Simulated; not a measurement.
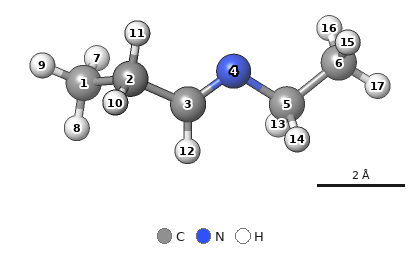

The input geometry (ball-and-stick view, seen at a tilt; atoms are numbered from 1 in the order of the input). Bond lengths as drawn: C–C 1.53 to 1.55 Å, C–H 1.10 to 1.11 Å and C–N 1.30 to 1.53 Å.

Run report: C5H11N, nudged elastic band (part 1 of 2)

The run: nudged elastic band of C5H11N. Method and program: RKS PBE0-D4/STO-3G.

It belongs to a series of runs on one base structure; here: band between the two ends. Figures and captions count atoms from 1; the log counts them from 0 in places.

Input file:
```yaml
crystal:
  periodic: [false, false, false]
  atoms:
    - { symbol: C, position_ang: [-0.201917, -2.723918, -0.982491] }
    - { symbol: C, position_ang: [-0.535627, -1.896946, 0.282497] }
    - { symbol: C, position_ang: [0.260626, -0.59378, 0.333526] }
    - { symbol: "N", position_ang: [-0.360352, 0.552877, 0.289216] }
    - { symbol: C, position_ang: [0.601206, 1.736725, 0.342181] }
    - { symbol: C, position_ang: [-0.195012, 3.05507, 0.265578] }
    - { symbol: H, position_ang: [-0.463986, -2.163818, -1.889146] }
    - { symbol: H, position_ang: [0.86899, -2.962134, -1.019852] }
    - { symbol: H, position_ang: [-0.765793, -3.665557, -0.981348] }
    - { symbol: H, position_ang: [-0.301135, -2.496841, 1.177844] }
    - { symbol: H, position_ang: [-1.607924, -1.653466, 0.304317] }
    - { symbol: H, position_ang: [1.361828, -0.708717, 0.393063] }
    - { symbol: H, position_ang: [1.317295, 1.677585, -0.497476] }
    - { symbol: H, position_ang: [1.182734, 1.703014, 1.28125] }
    - { symbol: H, position_ang: [-0.9067, 3.117475, 1.098003] }
    - { symbol: H, position_ang: [-0.758025, 3.106231, -0.674341] }
    - { symbol: H, position_ang: [0.484693, 3.915797, 0.31718] }
basis:
  gaussian: { orbitals: STO-3G }
hamiltonian:
  xc: pbe0
  dispersion: d4
neb:
  order_check: false
  images: 9
  f_tol: 0.05
  max_iterations: 49
  final_atoms:
    - { symbol: C, position_ang: [0.00186663, -2.85606207, -0.70777416] }
    - { symbol: C, position_ang: [-0.74093509, -1.74969171, 0.07887015] }
    - { symbol: C, position_ang: [0.08511949, -0.46749532, 0.1696383] }
    - { symbol: "N", position_ang: [-0.36446581, 0.64380977, -0.34301983] }
    - { symbol: C, position_ang: [0.58891071, 1.80818682, -0.16587295] }
    - { symbol: C, position_ang: [-0.10302651, 2.92212083, 0.65159539] }
    - { symbol: H, position_ang: [0.19110473, -2.53529177, -1.73997638] }
    - { symbol: H, position_ang: [0.96535493, -3.08727888, -0.23519456] }
    - { symbol: H, position_ang: [-0.59943673, -3.77386295, -0.73431199] }
    - { symbol: H, position_ang: [-0.95317703, -2.11321563, 1.09846627] }
    - { symbol: H, position_ang: [-1.70000989, -1.51595323, -0.40575997] }
    - { symbol: H, position_ang: [1.06875328, -0.56363989, 0.67288881] }
    - { symbol: H, position_ang: [0.82426958, 2.18913037, -1.17626357] }
    - { symbol: H, position_ang: [1.53703212, 1.50908322, 0.320236] }
    - { symbol: H, position_ang: [-0.32850587, 2.57163467, 1.66683535] }
    - { symbol: H, position_ang: [-1.04262243, 3.21685159, 0.16822913] }
    - { symbol: H, position_ang: [0.55066889, 3.80127118, 0.72141499] }
  initial_path:
    images:
      - { positions_ang: [[-0.201917, -2.723918, -0.982491], [-0.535627, -1.896946, 0.282497], [0.260626, -0.59378, 0.333526], [-0.360352, 0.552877, 0.289216], [0.601206, 1.736725, 0.342181], [-0.195012, 3.05507, 0.265578], [-0.463986, -2.163818, -1.889146], [0.86899, -2.962134, -1.019852], [-0.765793, -3.665557, -0.981348], [-0.301135, -2.496841, 1.177844], [-1.607924, -1.653466, 0.304317], [1.361828, -0.708717, 0.393063], [1.317295, 1.677585, -0.497476], [1.182734, 1.703014, 1.28125], [-0.9067, 3.117475, 1.098003], [-0.758025, 3.106231, -0.674341], [0.484693, 3.915797, 0.31718]] }
      - { positions_ang: [[-0.20350486, -2.69890976, -0.97525702], [-0.54119993, -1.87853127, 0.29074896], [0.25074898, -0.58119278, 0.33905709], [-0.34098253, 0.56732969, 0.29311095], [0.60113615, 1.73588251, 0.34388376], [-0.19516175, 3.05335638, 0.26927294], [-0.46950844, -2.12107028, -1.87754209], [0.86418284, -2.92637698, -1.02294018], [-0.77772057, -3.62629338, -0.97618509], [-0.29738221, -2.47953162, 1.18520711], [-1.61384432, -1.63667852, 0.32504634], [1.36160011, -0.69346069, 0.40899864], [1.30502254, 1.6864353, -0.49487089], [1.17426147, 1.70944364, 1.28990258], [-0.86306855, 2.86422898, 0.98847817], [-0.75846572, 3.10755562, -0.66528938], [0.48478778, 3.9174102, 0.31837913]] }
      - { positions_ang: [[-0.20509272, -2.67390153, -0.96802303], [-0.54677286, -1.86011655, 0.29900091], [0.24087196, -0.56860557, 0.34458818], [-0.32161307, 0.58178238, 0.2970059], [0.60106631, 1.73504001, 0.34558652], [-0.19531149, 3.05164275, 0.27296788], [-0.47503088, -2.07832257, -1.86593818], [0.85937568, -2.89061997, -1.02602836], [-0.78964814, -3.58702976, -0.97102218], [-0.29362942, -2.46222225, 1.19257022], [-1.61976463, -1.61989105, 0.34577567], [1.36137221, -0.67820439, 0.42493427], [1.29275009, 1.69528559, -0.49226578], [1.16578893, 1.71587327, 1.29855516], [-0.8194371, 2.61098296, 0.87895333], [-0.75890643, 3.10888025, -0.65623776], [0.48488255, 3.9190234, 0.31957826]] }
      - { positions_ang: [[-0.20668057, -2.64889329, -0.96078905], [-0.55234579, -1.84170182, 0.30725287], [0.23099494, -0.55601835, 0.35011927], [-0.3022436, 0.59623507, 0.30090085], [0.60099646, 1.73419752, 0.34728928], [-0.19546124, 3.04992913, 0.27666283], [-0.48055332, -2.03557485, -1.85433426], [0.85456852, -2.85486295, -1.02911654], [-0.80157571, -3.54776614, -0.96585927], [-0.28987663, -2.44491287, 1.19993333], [-1.62568495, -1.60310357, 0.36650501], [1.36114432, -0.66294808, 0.44086991], [1.28047763, 1.70413589, -0.48966068], [1.1573164, 1.72230291, 1.30720773], [-0.77580564, 2.35773694, 0.7694285], [-0.75934715, 3.11020487, -0.64718614], [0.48497733, 3.9206366, 0.32077739]] }
      - { positions_ang: [[-0.20826843, -2.62388505, -0.95355506], [-0.55791872, -1.82328709, 0.31550483], [0.22111792, -0.54343114, 0.35565035], [-0.28287413, 0.61068776, 0.3047958], [0.60092661, 1.73335502, 0.34899204], [-0.19561099, 3.04821551, 0.28035777], [-0.48607576, -1.99282714, -1.84273035], [0.84976136, -2.81910593, -1.03220472], [-0.81350328, -3.50850252, -0.96069637], [-0.28612384, -2.4276035, 1.20729644], [-1.63160526, -1.58631609, 0.38723434], [1.36091642, -0.64769178, 0.45680554], [1.26820518, 1.71298619, -0.48705557], [1.14884386, 1.72873254, 1.31586031], [-0.73217419, 2.10449092, 0.65990367], [-0.75978786, 3.1115295, -0.63813453], [0.48507211, 3.9222498, 0.32197651]] }
      - { positions_ang: [[-0.20985629, -2.59887681, -0.94632108], [-0.56349165, -1.80487236, 0.32375678], [0.2112409, -0.53084392, 0.36118144], [-0.26350466, 0.62514045, 0.30869075], [0.60085677, 1.73251253, 0.3506948], [-0.19576074, 3.04650188, 0.28405271], [-0.4915982, -1.95007942, -1.83112644], [0.84495419, -2.78334891, -1.0352929], [-0.82543085, -3.46923891, -0.95553346], [-0.28237105, -2.41029412, 1.21465955], [-1.63752558, -1.56952861, 0.40796368], [1.36068853, -0.63243547, 0.47274118], [1.25593272, 1.72183648, -0.48445046], [1.14037133, 1.73516218, 1.32451289], [-0.68854274, 1.8512449, 0.55037883], [-0.76022858, 3.11285412, -0.62908291], [0.48516689, 3.923863, 0.32317564]] }
      - { positions_ang: [[-0.16751171, -2.65031387, -0.89861169], [-0.59898034, -1.79383623, 0.27477946], [0.18601662, -0.5181742, 0.32287282], [-0.28369689, 0.62887431, 0.17834863], [0.59846755, 1.74764739, 0.24738125], [-0.17721389, 3.02162567, 0.35756125], [-0.35505762, -2.06712189, -1.81289643], [0.86903434, -2.84413491, -0.87527323], [-0.78023203, -3.53016372, -0.91128916], [-0.41653224, -2.35087842, 1.19142089], [-1.65002244, -1.55881354, 0.24521895], [1.30230148, -0.61867635, 0.5127707], [1.1696001, 1.81529526, -0.62281308], [1.21970349, 1.68994639, 1.12365751], [-0.61653537, 1.99532285, 0.77367014], [-0.81670735, 3.13365362, -0.4696205], [0.49826729, 3.89934464, 0.40282351]] }
      - { positions_ang: [[-0.12516712, -2.70175092, -0.85090231], [-0.63446903, -1.7828001, 0.22580213], [0.16079234, -0.50550448, 0.28456419], [-0.30388912, 0.63260818, 0.04800652], [0.59607834, 1.76278224, 0.1440677], [-0.15866705, 2.99674946, 0.43106978], [-0.21851703, -2.18416436, -1.79466642], [0.89311449, -2.9049209, -0.71525357], [-0.7350332, -3.59108853, -0.86704487], [-0.55069344, -2.29146272, 1.16818224], [-1.6625193, -1.54809846, 0.08247422], [1.24391443, -0.60491724, 0.55280023], [1.08326747, 1.90875404, -0.7611757], [1.29903565, 1.64473059, 0.92280213], [-0.54452799, 2.13940081, 0.99696144], [-0.87318612, 3.15445311, -0.31015809], [0.51136769, 3.87482628, 0.48247138]] }
      - { positions_ang: [[-0.08282254, -2.75318797, -0.80319293], [-0.66995771, -1.77176397, 0.17682481], [0.13556806, -0.49283476, 0.24625556], [-0.32408135, 0.63634204, -0.0823356], [0.59368913, 1.7779171, 0.04075415], [-0.1401202, 2.97187325, 0.50457832], [-0.08197645, -2.30120683, -1.77643641], [0.91719463, -2.96570689, -0.5552339], [-0.68983438, -3.65201334, -0.82280057], [-0.68485463, -2.23204703, 1.14494358], [-1.67501617, -1.53738338, -0.08027051], [1.18552738, -0.59115812, 0.59282976], [0.99693484, 2.00221282, -0.89953833], [1.3783678, 1.5995148, 0.72194675], [-0.47252062, 2.28347876, 1.22025275], [-0.92966489, 3.17525261, -0.15069569], [0.52446809, 3.85030791, 0.56211925]] }
      - { positions_ang: [[-0.04047796, -2.80462502, -0.75548354], [-0.7054464, -1.76072784, 0.12784748], [0.11034377, -0.48016504, 0.20794693], [-0.34427358, 0.6400759, -0.21267772], [0.59129992, 1.79305196, -0.0625594], [-0.12157335, 2.94699704, 0.57808686], [0.05456414, -2.4182493, -1.75820639], [0.94127478, -3.02649289, -0.39521423], [-0.64463555, -3.71293815, -0.77855628], [-0.81901583, -2.17263133, 1.12170493], [-1.68751303, -1.5266683, -0.24301524], [1.12714033, -0.57739901, 0.63285928], [0.91060221, 2.09567159, -1.03790095], [1.45769996, 1.55429901, 0.52109137], [-0.40051325, 2.42755671, 1.44354405], [-0.98614366, 3.1960521, 0.00876672], [0.53756849, 3.82578955, 0.64176712]] }
      - { positions_ang: [[0.00186663, -2.85606207, -0.70777416], [-0.74093509, -1.74969171, 0.07887015], [0.08511949, -0.46749532, 0.1696383], [-0.36446581, 0.64380977, -0.34301983], [0.58891071, 1.80818682, -0.16587295], [-0.10302651, 2.92212083, 0.65159539], [0.19110473, -2.53529177, -1.73997638], [0.96535493, -3.08727888, -0.23519456], [-0.59943673, -3.77386295, -0.73431199], [-0.95317703, -2.11321563, 1.09846627], [-1.70000989, -1.51595323, -0.40575997], [1.06875328, -0.56363989, 0.67288881], [0.82426958, 2.18913037, -1.17626357], [1.53703212, 1.50908322, 0.320236], [-0.32850587, 2.57163467, 1.66683535], [-1.04262243, 3.21685159, 0.16822913], [0.55066889, 3.80127118, 0.72141499]] }
```

Hardware: 1 thread of Arm Neoverse V1, 24 GiB of memory available, shared host.

Launch command:
```bash
dft run input.yaml --threads 1 --pin off --max-ram 2048MiB --backend cpu --events-out ev --progress --plain --runs-dir out
```

Log:
```
Engine: dft, aarch64-unknown-linux-gnu
Functional definition: PBE0
  parameter a = 0.25
  parameter kappa = 0.804
  parameter beta = 0.06672455060314922
  exchange = (1 - a)*pbe_x(kappa = kappa, mu = beta*pi^2/3) + a*exact_x
  correlation = pbe_c(beta = beta)
628 factors; integrals over basis functions are off by at most 1.5e-5 eV
mean field evaluation 1: about -6761.7684 eV, gradient 2.1e1 eV
mean field evaluation 2: about -6758.9679 eV, gradient 3.9e1 eV
mean field evaluation 4: about -6763.0829 eV, gradient 1.1e0 eV
mean field evaluation 8: about -6762.9884 eV, gradient 3.3e-2 eV
mean field -6762.98835652 eV, -248.5352379839 hartree, gradient 3.6e-5 eV, S^2 0.000000; 0 other end points of the search recorded, 0 dependent functions left out
the calculation of the forces begins
reference -6762.98838019 eV, -248.5352388537 hartree; 24, 24 occupied and 17, 17 virtual orbitals, 628 factors
628 factors; integrals over basis functions are off by at most 1.4e-5 eV
mean field evaluation 16: about -6759.3220 eV, gradient 3.8e1 eV
mean field -6763.05855529 eV, -248.5378177412 hartree, gradient 4.5e-5 eV, S^2 0.000000; 0 other end points of the search recorded, 0 dependent functions left out
[... from here on the field's lines of each further geometry are left out, up to the last ...]
NEB iter   1: max|band force component| = 8.866e0 eV/Å  barrier→ = 6.9942 eV  barrier← = 7.0673 eV  Δτ_max = 0.2000 Å  (252 SCF iters)
NEB iter   2: max|band force component| = 5.258e0 eV/Å  barrier→ = 3.5938 eV  barrier← = 3.6669 eV  Δτ_max = 0.2000 Å  (234 SCF iters)
NEB iter   3: max|band force component| = 3.095e0 eV/Å  barrier→ = 1.9335 eV  barrier← = 2.0065 eV  Δτ_max = 0.1999 Å  (231 SCF iters)
NEB iter   4: max|band force component| = 2.125e0 eV/Å  barrier→ = 0.8895 eV  barrier← = 0.9626 eV  Δτ_max = 0.2000 Å  (234 SCF iters)
NEB iter   5: max|band force component| = 1.171e0 eV/Å  barrier→ = 0.4271 eV  barrier← = 0.5002 eV  Δτ_max = 0.2000 Å  (228 SCF iters)
NEB iter   6: max|band force component| = 1.056e0 eV/Å  barrier→ = 0.1635 eV  barrier← = 0.2366 eV  Δτ_max = 0.1914 Å  (229 SCF iters)
NEB iter   7: max|band force component| = 4.919e-1 eV/Å  barrier→ = 0.0364 eV  barrier← = 0.1095 eV  CI = image 5  Δτ_max = 0.2000 Å  (231 SCF iters)
NEB iter   8: max|band force component| = 4.271e-1 eV/Å  barrier→ = 0.0091 eV  barrier← = 0.0822 eV  CI = image 5  Δτ_max = 0.1983 Å  (233 SCF iters)
NEB iter   9: max|band force component| = 5.241e-1 eV/Å  barrier→ = -0.0032 eV  barrier← = 0.0699 eV  CI = image 1  Δτ_max = 0.1006 Å  (230 SCF iters)
NEB iter  10: max|band force component| = 2.061e-1 eV/Å  barrier→ = 0.0005 eV  barrier← = 0.0735 eV  CI = image 1  Δτ_max = 0.1868 Å  (223 SCF iters)
NEB iter  11: max|band force component| = 3.700e-1 eV/Å  barrier→ = 0.0023 eV  barrier← = 0.0753 eV  CI = image 1  Δτ_max = 0.0929 Å  (223 SCF iters)
NEB iter  12: max|band force component| = 2.198e-1 eV/Å  barrier→ = 0.0001 eV  barrier← = 0.0732 eV  CI = image 1  Δτ_max = 0.0928 Å  (217 SCF iters)
NEB iter  13: max|band force component| = 2.171e-1 eV/Å  barrier→ = -0.0001 eV  barrier← = 0.0730 eV  CI = image 1  Δτ_max = 0.0655 Å  (229 SCF iters)
the calculation of the forces begins
reference -6763.05699744 eV, -248.5377604914 hartree; 24, 24 occupied and 17, 17 virtual orbitals, 628 factors
628 factors; integrals over basis functions are off by at most 1.5e-5 eV
mean field evaluation 1088: about -6758.9666 eV, gradient 3.9e1 eV
mean field -6762.98860506 eV, -248.5352471177 hartree, gradient 9.6e-6 eV, S^2 0.000000; 1 other end points of the search recorded, 0 dependent functions left out
the calculation of the forces begins
reference -6762.98862874 eV, -248.5352479880 hartree; 24, 24 occupied and 17, 17 virtual orbitals, 628 factors
NEB iter  14: max|band force component| = 3.931e-2 eV/Å  barrier→ = -0.0002 eV  barrier← = 0.0729 eV  CI = image 1  Δτ_max = 0.0000 Å  (428 SCF iters)
```

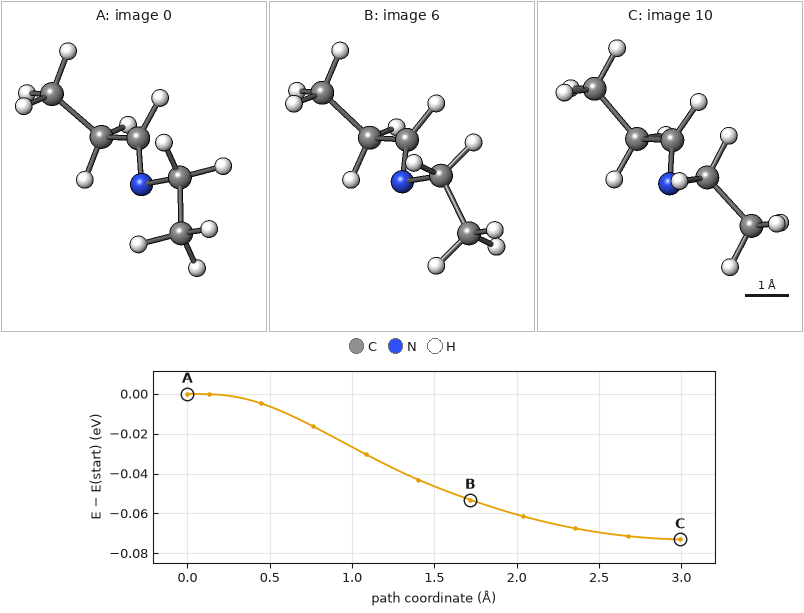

Images of the last band (counted from 0; ball-and-stick, seen at a tilt) above the energy along the path; the line is a cubic interpolation that uses the forces. No image lies above both ends; the end is 0.073 eV below the start. The path is 2.99 Å long. The band converged in 14 iterations.

Run time: the PBE0-D4/STO-3G path search behind this (17 atoms in its input) needed 7.5 min of wall time on one thread of Arm Neoverse V1. The machine was shared with other jobs. The program was a development build.
